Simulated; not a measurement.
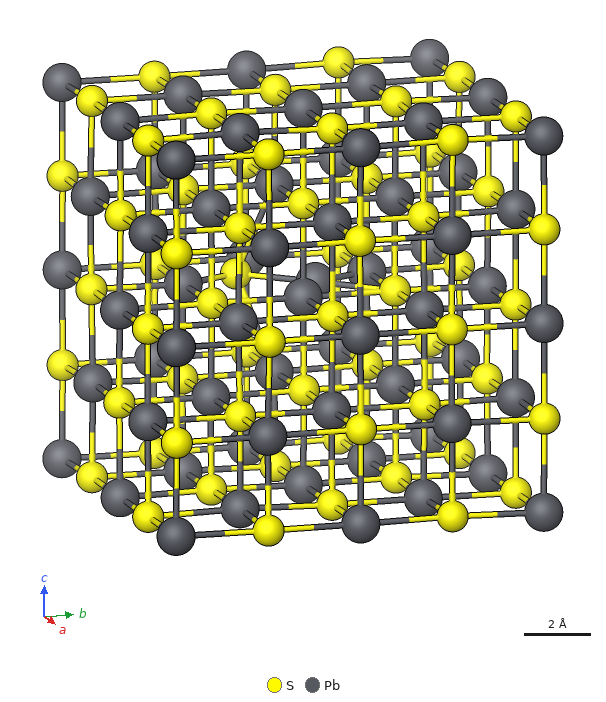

Figure 1. The structure as given in the input (ball-and-stick view of the cell of the calculation, seen slightly off an axis). An atom can appear more than once, as a periodic image.

## Geometry relaxation, with input and output: Pb33S32 (part 1 of 2)

Pb33S32 (defect cell, 65 atoms in the cell), computed with DFT, PBEsol, PAW, plane waves.

**Log**
```
Pseudopotentials: kind: paw
Functional definition: PBEsol
  exchange = pbesol_x
  correlation = pbesol_c
Crystal: 65 atoms, lattice volume = 1643.032 Å³
Basis set: ecut = 420 eV, 31967 PW (Γ), exchange–correlation on 160×160×160 points (8 copies of the dense FFT grid, shifted against one another)
Bands: 393, of which v1, the nominal top of the filled ones, is band 327 counted from 1 (326 counted from 0)
Symmetry: 1 space group operations
k-points: 1
Non-local potential: S, projectors of the file, l = 0: 2, l = 1: 2, l = 2: 2
Non-local potential: Pb, projectors of the file, l = 0: 2, l = 1: 2, l = 2: 2, l = 3: 2
PAW form: soft (Blöchl's): semilocal exchange-correlation on the pseudo side does not see the compensation charge
PAW frozen core: S, regenerated for the run's functional, and the local potential with it (the file was generated under x = pbe(κ = 0.804, μ = 0.2195149727645171), c = pbe(β = 0.06672455060314922))
PAW frozen core: Pb, regenerated for the run's functional, and the local potential with it (the file was generated under x = pbe(κ = 0.804, μ = 0.2195149727645171), c = pbe(β = 0.06672455060314922))
PAW one-centre angular grid: S, 110 points (default); XC on 64 Gauss nodes
PAW one-centre angular grid: Pb, 590 points (default); XC on 64 Gauss nodes
Initial density: superposition of atomic densities (neutral atoms: chi_scale 0, normalization atom), corrected by the library's trained network
Initial wavefunctions: pseudopotential atomic-orbital guess
Functional: x = pbesol(κ = 0.804, μ = 0.12345679012345678), c = pbesol(β = 0.046)
SCF iter   1: F=—  HF=-416251.075875 eV  |F-HF|=—  |Δ(HF+E_count)|=         —  Δρ=4.81e-3  dr2=9.44e-1  ethr=1.77e-3  ⟨swp⟩=14.0  Hψ=2881  notcnv=0  defer=2
preconditioner: auto → Resta (q_TF=auto, 2.340 Å⁻¹)  ε∞=3.8  [insulator: Δε(μ)=0.814 eV  Ē_g=14.049 eV  σ=0.010 eV  W_gap=1.00  n_scr=364 (ndim 8)  ℏωp=23.4 eV  f_vac=0.001  D(μ)=0.00/eV (n_scr^D=0)  ε∞_Penn≈3.8]
SCF iter   2: F=—  HF=-416250.882631 eV  |F-HF|=—  |Δ(HF+E_count)|=   1.93e-1  Δρ=2.34e-3  dr2=2.02e-1  ethr=1.44e-4  ⟨swp⟩=4.0  Hψ=667  notcnv=0  defer=58
SCF iter   3: F=—  HF=-416250.833221 eV  |F-HF|=—  |Δ(HF+E_count)|=   4.94e-2  Δρ=5.10e-4  dr2=1.03e-2  ethr=3.09e-5  ⟨swp⟩=4.0  Hψ=768  notcnv=0  defer=58
SCF iter   4: F=—  HF=-416250.832512 eV  |F-HF|=—  |Δ(HF+E_count)|=   7.09e-4  Δρ=1.83e-4  dr2=9.18e-4  ethr=1.58e-6  ⟨swp⟩=3.0  Hψ=737  notcnv=0  defer=58
SCF iter   5: F=—  HF=-416250.832403 eV  |F-HF|=—  |Δ(HF+E_count)|=   1.09e-4  Δρ=4.35e-5  dr2=9.06e-5  ethr=1.40e-7  ⟨swp⟩=3.0  Hψ=731  notcnv=0  defer=58
SCF iter   6: F=-416250.832398 eV  HF=-416250.832399 eV  |F-HF|=1.17e-6  |Δ(HF+E_count)|=   3.47e-6  Δρ=1.35e-5  dr2=5.73e-6  ethr=3.44e-9  ⟨swp⟩=18.0  Hψ=2999  notcnv=0
SCF 1 converged in 6 iterations: F = -416250.832398 eV  dr2 = 5.73e-6
  greatest PAW one-centre occupation: 0.982 electrons in one spin orbital (limit 2), on the Pb atom at site 64 (counted from 0), in its partial waves of l = 2
relax step   1: F+E_penalty+E_count = -416250.83239801 eV  Δ(F+E_penalty+E_count) = +0.000e0 eV  max|allowed force component| = 1.578e1 eV/Å  Δτ_max = 0.0000 Å  (6 SCF iters, dr2 threshold 2.25e-5 eV, accepted)
Initial density: handed on by an earlier stage of this run
Initial wavefunctions: those handed on with the density
iter 1 solved again at ethr=2.42e-5 eV; its pass at ethr=3.10e-3 eV (dr2=1.58e-1 eV) is discarded
SCF iter   1: F=—  HF=-416257.025499 eV  |F-HF|=—  |Δ(HF+E_count)|=         —  Δρ=2.48e-3  dr2=1.61e-1  ethr=2.42e-5  ⟨swp⟩=3.0  Hψ=2165  notcnv=0  defer=58
preconditioner: auto → Resta (q_TF=auto, 2.340 Å⁻¹)  ε∞=3.8  [insulator: Δε(μ)=0.578 eV  Ē_g=14.047 eV  σ=0.010 eV  W_gap=1.00  n_scr=364 (ndim 8)  ℏωp=23.4 eV  f_vac=0.000  D(μ)=0.00/eV (n_scr^D=0)  ε∞_Penn≈3.8]
SCF iter   2: F=—  HF=-416256.996054 eV  |F-HF|=—  |Δ(HF+E_count)|=   2.94e-2  Δρ=1.27e-3  dr2=2.36e-2  ethr=2.42e-5  ⟨swp⟩=4.0  Hψ=678  notcnv=0  defer=58
SCF iter   3: F=—  HF=-416256.994030 eV  |F-HF|=—  |Δ(HF+E_count)|=   2.02e-3  Δρ=4.10e-4  dr2=5.24e-3  ethr=3.61e-6  ⟨swp⟩=3.0  Hψ=737  notcnv=0  defer=58
SCF iter   4: F=—  HF=-416256.993510 eV  |F-HF|=—  |Δ(HF+E_count)|=   5.20e-4  Δρ=1.38e-4  dr2=5.53e-4  ethr=8.01e-7  ⟨swp⟩=3.0  Hψ=676  notcnv=0  defer=58
SCF iter   5: F=-416256.993413 eV  HF=-416256.993463 eV  |F-HF|=4.97e-5  |Δ(HF+E_count)|=   4.68e-5  Δρ=4.40e-5  dr2=8.12e-5  ethr=1.53e-8  ⟨swp⟩=14.0  Hψ=2400  notcnv=0
SCF 2 converged in 5 iterations: F = -416256.993413 eV  dr2 = 8.12e-5
  greatest PAW one-centre occupation: 0.981 electrons in one spin orbital (limit 2), on the Pb atom at site 37 (counted from 0), in its partial waves of l = 2
relax step   2: F+E_penalty+E_count = -416256.99341338 eV  Δ(F+E_penalty+E_count) = -6.161e0 eV  max|allowed force component| = 6.469e0 eV/Å  Δτ_max = 0.1981 Å  (5 SCF iters, dr2 threshold 1.00e-4 eV, accepted)
SCF iter   1: F=—  HF=-416260.041248 eV  |F-HF|=—  |Δ(HF+E_count)|=         —  Δρ=2.57e-3  dr2=1.58e-1  ethr=4.76e-4  ⟨swp⟩=8.0  Hψ=1399  notcnv=0  defer=55
preconditioner: auto → Resta (q_TF=auto, 2.340 Å⁻¹)  ε∞=3.8  [insulator: Δε(μ)=0.583 eV  Ē_g=14.032 eV  σ=0.010 eV  W_gap=1.00  n_scr=364 (ndim 8)  ℏωp=23.4 eV  f_vac=0.000  D(μ)=0.00/eV (n_scr^D=0)  ε∞_Penn≈3.8]
SCF iter   2: F=—  HF=-416260.011564 eV  |F-HF|=—  |Δ(HF+E_count)|=   2.97e-2  Δρ=1.41e-3  dr2=3.30e-2  ethr=2.41e-5  ⟨swp⟩=3.0  Hψ=795  notcnv=0  defer=58
SCF iter   3: F=—  HF=-416260.009793 eV  |F-HF|=—  |Δ(HF+E_count)|=   1.77e-3  Δρ=3.81e-4  dr2=5.88e-3  ethr=5.05e-6  ⟨swp⟩=3.0  Hψ=671  notcnv=0  defer=58
SCF iter   4: F=—  HF=-416260.009225 eV  |F-HF|=—  |Δ(HF+E_count)|=   5.68e-4  Δρ=1.22e-4  dr2=4.28e-4  ethr=8.99e-7  ⟨swp⟩=2.0  Hψ=660  notcnv=0  defer=58
relax step   3: F+E_penalty+E_count = -416260.00922675 eV  Δ(F+E_penalty+E_count) = -3.016e0 eV  max|allowed force component| = 1.714e0 eV/Å  Δτ_max = 0.1973 Å  (5 SCF iters, dr2 threshold 1.00e-4 eV, accepted)
preconditioner: auto → Resta (q_TF=auto, 2.340 Å⁻¹)  ε∞=3.8  [insulator: Δε(μ)=0.644 eV  Ē_g=14.022 eV  σ=0.010 eV  W_gap=1.00  n_scr=364 (ndim 8)  ℏωp=23.4 eV  f_vac=0.000  D(μ)=0.00/eV (n_scr^D=0)  ε∞_Penn≈3.8]
relax step   4: F+E_penalty+E_count = -416260.69241670 eV  Δ(F+E_penalty+E_count) = -6.832e-1 eV  max|allowed force component| = 2.870e-1 eV/Å  Δτ_max = 0.1970 Å  (5 SCF iters, dr2 threshold 1.00e-4 eV, accepted)
preconditioner: auto → Resta (q_TF=auto, 2.340 Å⁻¹)  ε∞=3.8  [insulator: Δε(μ)=0.661 eV  Ē_g=14.017 eV  σ=0.010 eV  W_gap=1.00  n_scr=364 (ndim 8)  ℏωp=23.4 eV  f_vac=0.000  D(μ)=0.00/eV (n_scr^D=0)  ε∞_Penn≈3.8]
relax step   5: F+E_penalty+E_count = -416260.86306631 eV  Δ(F+E_penalty+E_count) = -1.706e-1 eV  max|allowed force component| = 2.456e-1 eV/Å  Δτ_max = 0.2000 Å  (6 SCF iters, dr2 threshold 5.15e-6 eV, accepted)
preconditioner: auto → Resta (q_TF=auto, 2.340 Å⁻¹)  ε∞=3.8  [insulator: Δε(μ)=0.631 eV  Ē_g=14.015 eV  σ=0.010 eV  W_gap=1.00  n_scr=364 (ndim 8)  ℏωp=23.4 eV  f_vac=0.000  D(μ)=0.00/eV (n_scr^D=0)  ε∞_Penn≈3.8]
relax step   6: F+E_penalty+E_count = -416260.96562384 eV  Δ(F+E_penalty+E_count) = -1.026e-1 eV  max|allowed force component| = 2.369e-1 eV/Å  Δτ_max = 0.1920 Å  (6 SCF iters, dr2 threshold 3.77e-6 eV, accepted)
preconditioner: auto → Resta (q_TF=auto, 2.340 Å⁻¹)  ε∞=3.8  [insulator: Δε(μ)=0.577 eV  Ē_g=14.014 eV  σ=0.010 eV  W_gap=1.00  n_scr=364 (ndim 8)  ℏωp=23.4 eV  f_vac=0.000  D(μ)=0.00/eV (n_scr^D=0)  ε∞_Penn≈3.8]
relax step   7: F+E_penalty+E_count = -416261.08722273 eV  Δ(F+E_penalty+E_count) = -1.216e-1 eV  max|allowed force component| = 2.328e-1 eV/Å  Δτ_max = 0.2000 Å  (5 SCF iters, dr2 threshold 4.11e-5 eV, accepted)
preconditioner: auto → Resta (q_TF=auto, 2.340 Å⁻¹)  ε∞=3.8  [insulator: Δε(μ)=0.521 eV  Ē_g=14.012 eV  σ=0.010 eV  W_gap=1.00  n_scr=364 (ndim 8)  ℏωp=23.4 eV  f_vac=0.000  D(μ)=0.00/eV (n_scr^D=0)  ε∞_Penn≈3.8]
relax step   8: F+E_penalty+E_count = -416261.23507388 eV  Δ(F+E_penalty+E_count) = -1.479e-1 eV  max|allowed force component| = 2.278e-1 eV/Å  Δτ_max = 0.1913 Å  (5 SCF iters, dr2 threshold 5.04e-5 eV, accepted)
preconditioner: auto → Resta (q_TF=auto, 2.340 Å⁻¹)  ε∞=3.8  [insulator: Δε(μ)=0.479 eV  Ē_g=14.013 eV  σ=0.010 eV  W_gap=1.00  n_scr=364 (ndim 8)  ℏωp=23.4 eV  f_vac=0.000  D(μ)=0.00/eV (n_scr^D=0)  ε∞_Penn≈3.8]
relax step   9: F+E_penalty+E_count = -416261.36259846 eV  Δ(F+E_penalty+E_count) = -1.275e-1 eV  max|allowed force component| = 2.262e-1 eV/Å  Δτ_max = 0.2000 Å  (5 SCF iters, dr2 threshold 4.97e-5 eV, accepted)
preconditioner: auto → Resta (q_TF=auto, 2.340 Å⁻¹)  ε∞=3.8  [insulator: Δε(μ)=0.484 eV  Ē_g=14.013 eV  σ=0.010 eV  W_gap=1.00  n_scr=364 (ndim 8)  ℏωp=23.4 eV  f_vac=0.000  D(μ)=0.00/eV (n_scr^D=0)  ε∞_Penn≈3.8]
relax step  10: F+E_penalty+E_count = -416261.49736899 eV  Δ(F+E_penalty+E_count) = -1.348e-1 eV  max|allowed force component| = 1.653e-1 eV/Å  Δτ_max = 0.1916 Å  (5 SCF iters, dr2 threshold 4.90e-5 eV, accepted)
preconditioner: auto → Resta (q_TF=auto, 2.340 Å⁻¹)  ε∞=3.8  [insulator: Δε(μ)=0.555 eV  Ē_g=14.014 eV  σ=0.010 eV  W_gap=1.00  n_scr=364 (ndim 8)  ℏωp=23.4 eV  f_vac=0.000  D(μ)=0.00/eV (n_scr^D=0)  ε∞_Penn≈3.8]
relax step  11: F+E_penalty+E_count = -416261.64446992 eV  Δ(F+E_penalty+E_count) = -1.471e-1 eV  max|allowed force component| = 2.929e-1 eV/Å  Δτ_max = 0.1963 Å  (6 SCF iters, dr2 threshold 1.46e-5 eV, accepted)
preconditioner: auto → Resta (q_TF=auto, 2.340 Å⁻¹)  ε∞=3.8  [insulator: Δε(μ)=0.626 eV  Ē_g=14.017 eV  σ=0.010 eV  W_gap=1.00  n_scr=364 (ndim 8)  ℏωp=23.4 eV  f_vac=0.000  D(μ)=0.00/eV (n_scr^D=0)  ε∞_Penn≈3.8]
relax step  12: F+E_penalty+E_count = -416261.76052353 eV  Δ(F+E_penalty+E_count) = -1.161e-1 eV  max|allowed force component| = 3.082e-1 eV/Å  Δτ_max = 0.1950 Å  (5 SCF iters, dr2 threshold 4.58e-5 eV, accepted)
preconditioner: auto → Resta (q_TF=auto, 2.340 Å⁻¹)  ε∞=3.8  [insulator: Δε(μ)=0.720 eV  Ē_g=14.018 eV  σ=0.010 eV  W_gap=1.00  n_scr=364 (ndim 8)  ℏωp=23.4 eV  f_vac=0.000  D(μ)=0.00/eV (n_scr^D=0)  ε∞_Penn≈3.8]
relax step  13: F+E_penalty+E_count = -416261.91367676 eV  Δ(F+E_penalty+E_count) = -1.532e-1 eV  max|allowed force component| = 1.769e-1 eV/Å  Δτ_max = 0.1958 Å  (5 SCF iters, dr2 threshold 9.50e-5 eV, accepted)
preconditioner: auto → Resta (q_TF=auto, 2.340 Å⁻¹)  ε∞=3.8  [insulator: Δε(μ)=0.749 eV  Ē_g=14.020 eV  σ=0.010 eV  W_gap=1.00  n_scr=364 (ndim 8)  ℏωp=23.4 eV  f_vac=0.000  D(μ)=0.00/eV (n_scr^D=0)  ε∞_Penn≈3.8]
SCF 14 converged in 6 iterations: F = -416262.032233 eV  dr2 = 5.01e-6
  greatest PAW one-centre occupation: 0.982 electrons in one spin orbital (limit 2), on the Pb atom at site 51 (counted from 0), in its partial waves of l = 2
relax step  14: F+E_penalty+E_count = -416262.03223260 eV  Δ(F+E_penalty+E_count) = -1.186e-1 eV  max|allowed force component| = 6.990e-2 eV/Å  Δτ_max = 0.2000 Å  (6 SCF iters, dr2 threshold 1.03e-5 eV, accepted)
SCF iter   1: F=—  HF=-416262.064815 eV  |F-HF|=—  |Δ(HF+E_count)|=         —  Δρ=1.47e-3  dr2=3.99e-2  ethr=6.97e-5  ⟨swp⟩=8.0  Hψ=1430  notcnv=0  defer=59
preconditioner: auto → Resta (q_TF=auto, 2.340 Å⁻¹)  ε∞=3.8  [insulator: Δε(μ)=0.778 eV  Ē_g=14.017 eV  σ=0.010 eV  W_gap=1.00  n_scr=364 (ndim 8)  ℏωp=23.4 eV  f_vac=0.000  D(μ)=0.00/eV (n_scr^D=0)  ε∞_Penn≈3.8]
SCF iter   2: F=—  HF=-416262.057163 eV  |F-HF|=—  |Δ(HF+E_count)|=   7.65e-3  Δρ=8.03e-4  dr2=1.02e-2  ethr=6.10e-6  ⟨swp⟩=2.0  Hψ=651  notcnv=0  defer=60
SCF iter   3: F=—  HF=-416262.057175 eV  |F-HF|=—  |Δ(HF+E_count)|=   1.22e-5  Δρ=1.97e-4  dr2=1.49e-3  ethr=1.56e-6  ⟨swp⟩=2.0  Hψ=527  notcnv=0  defer=60
SCF iter   4: F=—  HF=-416262.058517 eV  |F-HF|=—  |Δ(HF+E_count)|=   1.34e-3  Δρ=5.53e-5  dr2=9.73e-5  ethr=2.28e-7  ⟨swp⟩=2.0  Hψ=464  notcnv=0  defer=60
SCF iter   5: F=—  HF=-416262.057284 eV  |F-HF|=—  |Δ(HF+E_count)|=   1.23e-3  Δρ=1.73e-5  dr2=6.28e-6  ethr=1.49e-8  ⟨swp⟩=2.0  Hψ=473  notcnv=0  defer=60
SCF iter   6: F=—  HF=-416262.057287 eV  |F-HF|=—  |Δ(HF+E_count)|=   2.73e-6  Δρ=6.14e-6  dr2=1.21e-6  ethr=9.60e-10  ⟨swp⟩=2.0  Hψ=498  notcnv=0  defer=60
SCF iter   7: F=—  HF=-416262.057287 eV  |F-HF|=—  |Δ(HF+E_count)|=   2.51e-7  Δρ=1.76e-6  dr2=1.18e-7  ethr=1.84e-10  ⟨swp⟩=2.0  Hψ=470  notcnv=0  defer=60
SCF iter   8: F=-416262.057287 eV  HF=-416262.057287 eV  |F-HF|=1.16e-9  |Δ(HF+E_count)|=   1.70e-8  Δρ=5.76e-7  dr2=9.67e-9  ethr=1.53e-11  ⟨swp⟩=11.0  Hψ=1644  notcnv=0
SCF 15 converged in 8 iterations: F = -416262.057287 eV  dr2 = 9.67e-9
  greatest PAW one-centre occupation: 0.982 electrons in one spin orbital (limit 2), on the Pb atom at site 48 (counted from 0), in its partial waves of l = 2
relax step  15: F+E_penalty+E_count = -416262.05728715 eV  Δ(F+E_penalty+E_count) = -2.505e-2 eV  max|allowed force component| = 3.777e-2 eV/Å  Δτ_max = 0.1123 Å  (8 SCF iters, accepted)
SCF iter   1: F=—  HF=-416262.058845 eV  |F-HF|=—  |Δ(HF+E_count)|=         —  Δρ=2.82e-4  dr2=1.89e-3  ethr=2.26e-6  ⟨swp⟩=3.0  Hψ=896  notcnv=0  defer=60
preconditioner: auto → Resta (q_TF=auto, 2.340 Å⁻¹)  ε∞=3.8  [insulator: Δε(μ)=0.770 eV  Ē_g=14.018 eV  σ=0.010 eV  W_gap=1.00  n_scr=364 (ndim 8)  ℏωp=23.4 eV  f_vac=0.000  D(μ)=0.00/eV (n_scr^D=0)  ε∞_Penn≈3.8]
SCF iter   2: F=—  HF=-416262.058520 eV  |F-HF|=—  |Δ(HF+E_count)|=   3.25e-4  Δρ=1.59e-4  dr2=4.58e-4  ethr=2.89e-7  ⟨swp⟩=2.0  Hψ=454  notcnv=0  defer=60
SCF iter   3: F=—  HF=-416262.058475 eV  |F-HF|=—  |Δ(HF+E_count)|=   4.48e-5  Δρ=4.23e-5  dr2=7.05e-5  ethr=7.00e-8  ⟨swp⟩=2.0  Hψ=525  notcnv=0  defer=60
SCF iter   4: F=—  HF=-416262.059875 eV  |F-HF|=—  |Δ(HF+E_count)|=   1.40e-3  Δρ=1.12e-5  dr2=3.31e-6  ethr=1.08e-8  ⟨swp⟩=2.0  Hψ=436  notcnv=0  defer=60
SCF iter   5: F=—  HF=-416262.059876 eV  |F-HF|=—  |Δ(HF+E_count)|=   5.66e-7  Δρ=3.67e-6  dr2=2.92e-7  ethr=5.06e-10  ⟨swp⟩=2.0  Hψ=479  notcnv=0  defer=60
SCF iter   6: F=-416262.059876 eV  HF=-416262.059876 eV  |F-HF|=2.77e-8  |Δ(HF+E_count)|=   1.29e-7  Δρ=1.30e-6  dr2=6.20e-8  ethr=1.53e-11  ⟨swp⟩=12.0  Hψ=1801  notcnv=0
SCF 16 converged in 6 iterations: F = -416262.059876 eV  dr2 = 6.20e-8
relax step  16: F+E_penalty+E_count = -416262.05987603 eV  Δ(F+E_penalty+E_count) = -2.589e-3 eV  max|allowed force component| = 6.069e-3 eV/Å  Δτ_max = 0.0220 Å  (6 SCF iters, accepted)
```

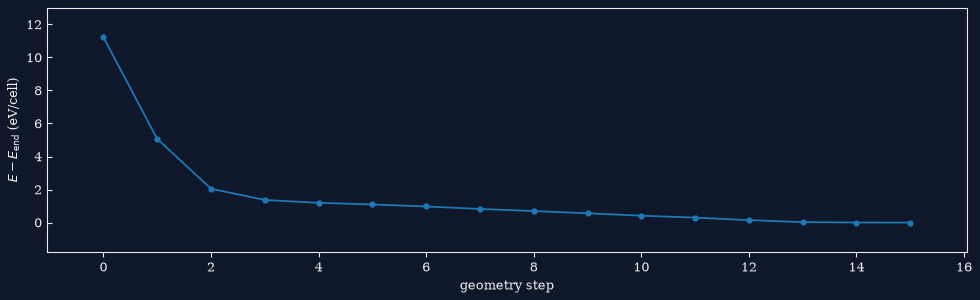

Figure 2. Progress of the relaxation, step by step (the first geometry is step 0 here and step 1 in the log).

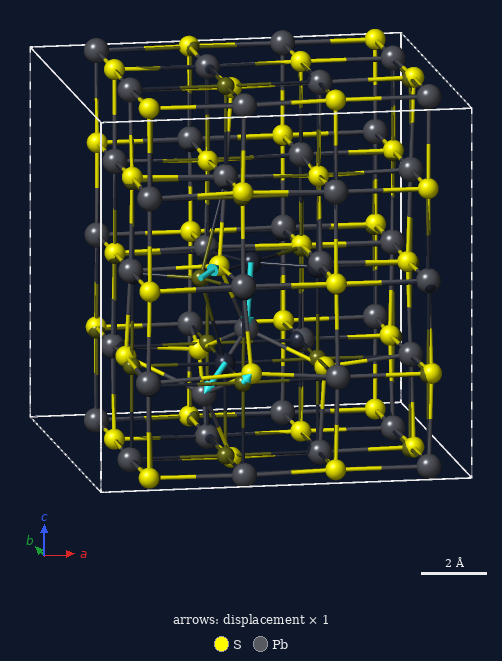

Figure 3. Start (faint) and end (solid) with the displacements as teal arrows, at true length (ball-and-stick view of the cell of the calculation (origin shifted), seen slightly off an axis). The atom that moves furthest is Pb65 (2.09 Å). Largest moves by element: Pb 2.09 Å, S 1.04 Å. The lattice vectors keep their values. Among the contacts that change: S23–Pb51 2.953 → 4.038 Å, Pb40–Pb65 2.167 → 3.218 Å, S27–Pb51 2.991 → 4.038 Å, Pb44–Pb65 2.202 → 3.218 Å. New bonds form: S23–Pb65 (3.65 → 2.74 Å), S27–Pb65 (3.69 → 2.74 Å). Bonds break: S16–Pb65 (2.77 → 3.73 Å). Among the angles that change: Pb52–S4–Pb65 64.9° → 139.2°, Pb36–S4–Pb42 141.8° → 99.8°, Pb51–S3–Pb52 178.6° → 139.4°. The energy falls by 11.227 eV per cell of the calculation in 15 geometry steps. The largest force component goes from 16 to 0.0061 eV/Å. (Atoms are counted from 1 in the order of the input.)

```
SCF converged after 6 iterations
Free energy (F): -416262.059876 eV
Harris-Foulkes:  -416262.059876 eV  (|F-HF|=2.77e-8)
Internal energy: -416262.059876 eV  (E = F + TS)
E sigma→0 (E₀):  -416262.059876 eV
Fermi energy:    9.427549 eV
--- Per-component energies (eV) ---
  E_band       = -1610.754248
  E_kinetic    = 12915.852441
  E_local      = -39700.382676  (includes V_loc(G=0)·N_el)
  E_nonlocal   = 12542.008006
  E_hartree    = 15474.563279
  E_xc         = -10329.338338
  E_vxc        = -7204.321098  (∫ρ·V_xc dr)
  E_paw        = -357065.023117  (= ΣΔE_a)
  E_vpaw       = -11113.038431  (= ΣTr[D̂ρ^β])
  E_aug_tail   = 0.001594  (compensation charges beyond the density's cutoff)
  E_ewald      = -50103.773291
  E_core_change = 4.032225  (= ΣΔE_core)
  E_smearing   = -0.000000  (= −TS)
  E_closure    = -0.000000  (closes the sum)
  Σ components = -416262.059876   (vs F -416262.059876, Δ=0.00e0)
```

Time and hardware: the PBEsol relaxation behind this (65 atoms in its input) needed 36 s of wall time on one NVIDIA H100 GPU, with 4 threads of AMD EPYC 7R13. The command was `dft run in.yaml --threads 4 --pin off --max-ram 42750MiB --runs-dir r --events-out ev --progress --plain --backend cuda --devices 0, --max-vram 37GiB`. The host was shared, and the program was a development build.
